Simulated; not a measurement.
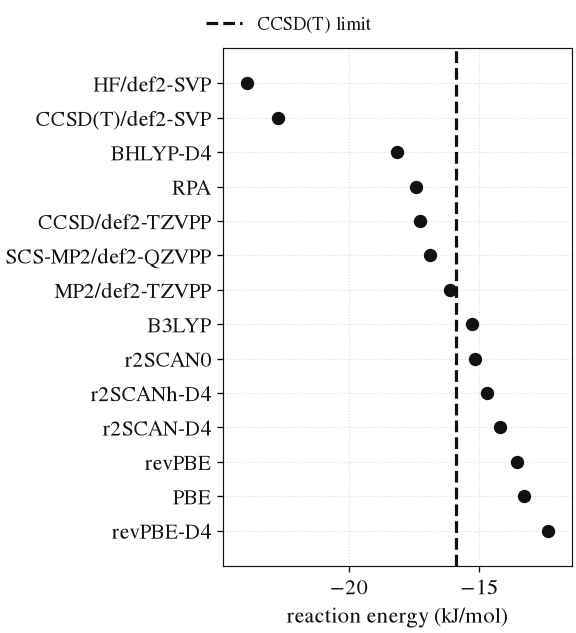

Electronic reaction energy of CH₇BOSSi (CSBO[SiH3]) + SiH₃O₂Br (O[SiH](O)Br) → Si₂H₅O₂Br (O[SiH](Br)O[SiH3]) + CH₅BOS (CSBO) (SMILES in brackets) at several levels (functionals in def2-TZVPP unless a basis is named), isolated molecules at PBE0-D4 triple-zeta geometries, minima by their frequencies, no zero-point or thermal terms. The line is frozen-core CCSD(T) at the basis limit (MP2 extrapolated from triple and quadruple zeta, plus CCSD(T) less MP2 in a smaller set). RPA holds a correlation term that converges slowly with the basis, so part of the distance to the limit is basis error. No dispersion term is added to B3LYP, r2SCAN0, revPBE and PBE. The distance of HF/def2-SVP, CCSD(T)/def2-SVP, CCSD/def2-TZVPP, SCS-MP2/def2-QZVPP and MP2/def2-TZVPP to the limit includes basis error.

### Which level comes closest to the line (CCSD(T) limit), and which misses most?

Closest MP2/def2-TZVPP (−16.1 kJ/mol), against −15.9 kJ/mol; farthest HF/def2-SVP (−23.9 kJ/mol).

### Give the values.

```
             level  kJ/mol  less CCSD(T) limit
       HF/def2-SVP   −23.9                −8.0
  CCSD(T)/def2-SVP   −22.7                −6.9
          BHLYP-D4   −18.2                −2.3
               RPA   −17.4                −1.6
   CCSD/def2-TZVPP   −17.3                −1.4
SCS-MP2/def2-QZVPP   −16.9                −1.0
    MP2/def2-TZVPP   −16.1                −0.3
             B3LYP   −15.3                 0.6
           r2SCAN0   −15.2                 0.7
        r2SCANh-D4   −14.7                 1.2
         r2SCAN-D4   −14.2                 1.7
            revPBE   −13.6                 2.3
               PBE   −13.3                 2.6
         revPBE-D4   −12.4                 3.5
     CCSD(T) limit   −15.9                 0.0
```

Known limits of this run: no scalar relativity up to krypton; outer-core shells are correlated without core-valence functions, which makes the correlated values less sure; one conformer of each flexible molecule.
